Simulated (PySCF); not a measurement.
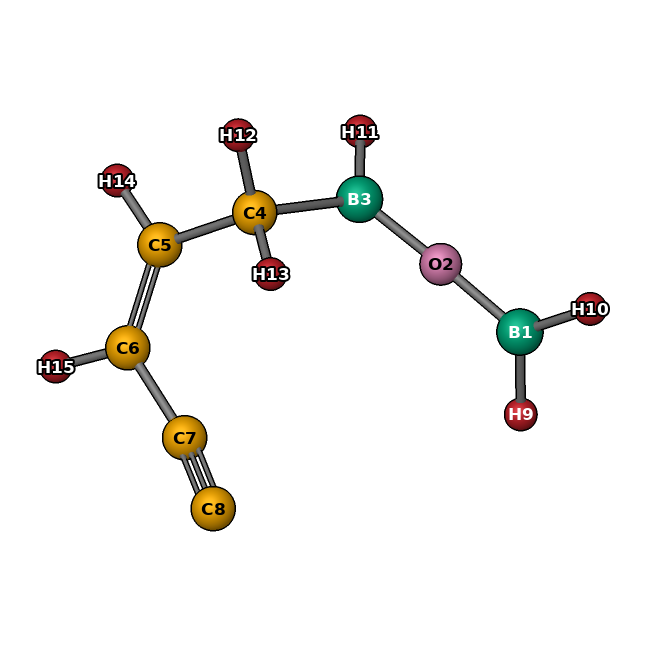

The questions are on Mulliken spin populations. Charge 0, doublet. The geometry was computed by an optimisation with GFN2-xTB. No frequency run is at hand to confirm it as a minimum. Properties computed with UKS B3LYP, pcH-1 on B C H O, non-relativistic (PySCF 2.14.0).

Which atom carries the largest spin population?

Answer. C8 (0.49 e).

Which atom has the lowest spin population?

Answer. C6 (−0.05 e); a negative value comes from spin polarisation.

List the Mulliken spin populations.

```csv
atom,value (e)
B1,0.00
O2,0.00
B3,0.02
C4,−0.01
C5,0.32
C6,−0.05
C7,0.23
C8,0.49
H9,0.00
H10,0.00
H11,0.00
H12,0.01
H13,0.00
H14,−0.01
H15,0.00
```

Mulliken values depend strongly on the basis set. The geometry is semi-empirical. Around B such bond lengths and angles can be off by a tenth of an ångström or more and by several degrees, and values that hang on the shape move with them.

Time and hardware: the PySCF run behind this (15 atoms in its input) took 70 s (wall time) on one thread of Arm Neoverse V1, with a peak memory of 0.97 GiB. The host was shared with other jobs.
